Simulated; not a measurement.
CaIrC4N4

The calculation's input:

```
crystal:
  lattice:
    - [6.5486384796, 0.0, 0.0]
    - [0.0, 6.5486384796, 0.0]
    - [0.0, 0.0, 6.5486384796]
  atoms:
    - { symbol: Ca, position: [0.0, 0.0, 0.0] }
    - { symbol: Ir, position: [0.5, 0.5, 0.5], spin: 1.39 }
    - { symbol: C, position: [0.2193640114, 0.2193640114, 0.2193640114] }
    - { symbol: C, position: [0.2193640114, 0.7806359886, 0.7806359886] }
    - { symbol: C, position: [0.7806359886, 0.2193640114, 0.7806359886] }
    - { symbol: C, position: [0.7806359886, 0.7806359886, 0.2193640114] }
    - { symbol: "N", position: [0.322915913, 0.322915913, 0.322915913] }
    - { symbol: "N", position: [0.322915913, 0.677084087, 0.677084087] }
    - { symbol: "N", position: [0.677084087, 0.322915913, 0.677084087] }
    - { symbol: "N", position: [0.677084087, 0.677084087, 0.322915913] }
basis:
  ecutwfc: 420
kpoints:
  mp_grid: { grid: [4, 4, 4] }
hamiltonian:
  xc: pbe
scf:
  occupations: { method: gaussian, width: 0.02 }
output:
  forces: true
  stress: true
  eigenvalues: true
  populations: true
  write_density: true
  write_potential: true
  elf: true
  volumetric_format: npy
magnetization:
  spin_polarized: true
relax:
  adjacent_minimum: "off"
  f_tol: 0.01
  max_steps: 80
  cell: { stress_tol: 0.05 }
```

Launched as:

```sh
dft run input.yaml --threads 1 --pin off --max-ram 2560MiB --backend cpu --events-out ev --progress --plain --runs-dir out
```

Below, planes, directions and counts refer to the conventional cell (a = 6.56 Å, b = 6.56 Å, c = 6.56 Å, α = 90.00°, β = 90.00°, γ = 90.00°).

The fields are those of the run's last geometry, not of the input's.

Space group P-43m; a structure generated by program, which may or may not match a known phase; spin-polarised.

All numbers below come from DFT PBE, scalar-relativistic, plane waves, PAW.

Question: What will maps of the valence pseudo-density, electron localisation function and spin density show?

Answer: C–N (1.17 Å): the density is about 3.4 e/Å³ at the midpoint; the ELF peaks at about 0.85 between the atoms (inside overlapping PAW spheres, so only a guide); a multiple bond.
Ir–N (2.01 Å): ρ at the midpoint is about 0.93 e/Å³; the ELF peaks at about 0.85 in the valence shell of N, 0.6 Å from its nucleus, and drops to about 0.20 between the two atoms.
Ca–C (2.50 Å): the density is about 0.26 e/Å³ at the midpoint; the ELF peaks at about 1 in the valence shell of C, 0.7 Å from its nucleus, and is about 0.20 at the midpoint: no localised pair shows between them.
The largest spin moments sit on Ir: +1.3 μB in one cell of 10 atoms: parallel main moments, as they must be, since the calculation's own cell holds one magnetic site. The cell of the calculation (10 atoms) carries 3.0 μB of net spin moment.

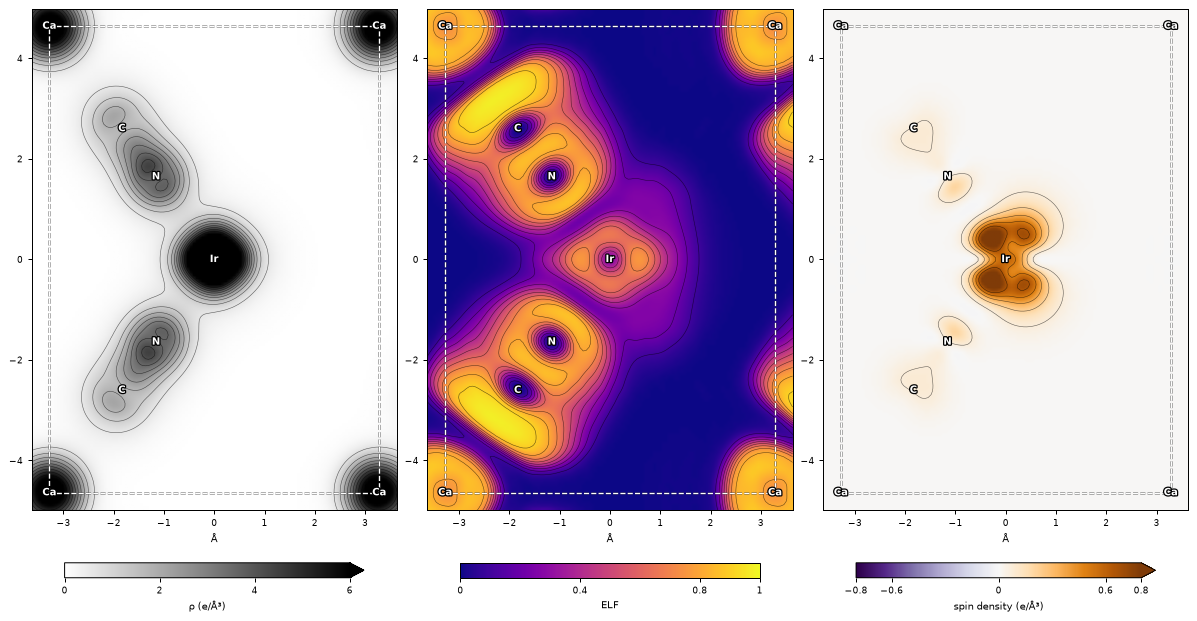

Computed valence pseudo-density, electron localisation function and spin density on the (101̄) plane of the conventional cell, in this order. 

In a PAW calculation such maps are meaningful between the atoms, not at the nuclei.

The PBE cell relaxation behind this (10 atoms in its input) took 34 s of wall time on one thread of AMD EPYC 9R45 (Zen 5), with a peak memory of 0.63 GiB. The host was shared, and the program was a development build.
